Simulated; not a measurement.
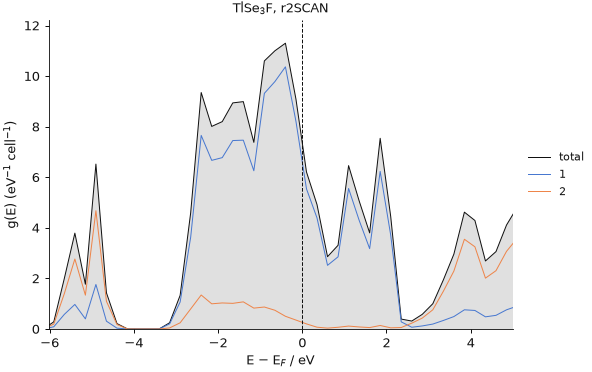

Density of states. Energies are counted from the Fermi level. The partial curves are projected on Löwdin-orthogonalised atomic shells.

The material is TlSe₃F, space group Immm, 10 atoms in the cell, a structure borrowed from another compound, cell charge −1 e.

Method: DFT with r2SCAN, PAW plane waves, no spin polarisation, 6×6×6 k mesh, 500 eV cutoff, cold smearing of 0.16 eV.

Question: Assign each number in the legend. The candidates: Se, Tl.

Answer: 1 is Se; 2 is Tl.

Question: What is the density of states at the Fermi level?

Answer: It is a metal. The density of states at the Fermi level is about 7.7 per eV and cell (mean within 0.25 eV), or 0.77 per atom.

The structure was built from a prototype or by substitution, so it need not be a known phase. The electron count is odd and the run has no spin polarisation, so a magnetic state may lie lower. The atoms aren't at rest in this cell (largest force 4.5 eV/Å), so the relaxed material can differ. The cell carries a charge of -1 e on a uniform background. Spin-orbit coupling is left out, which matters for Tl.

Run time: the run behind this (10 atoms in its input) needed 8 min on one thread (processor not recorded). The program was a development build.
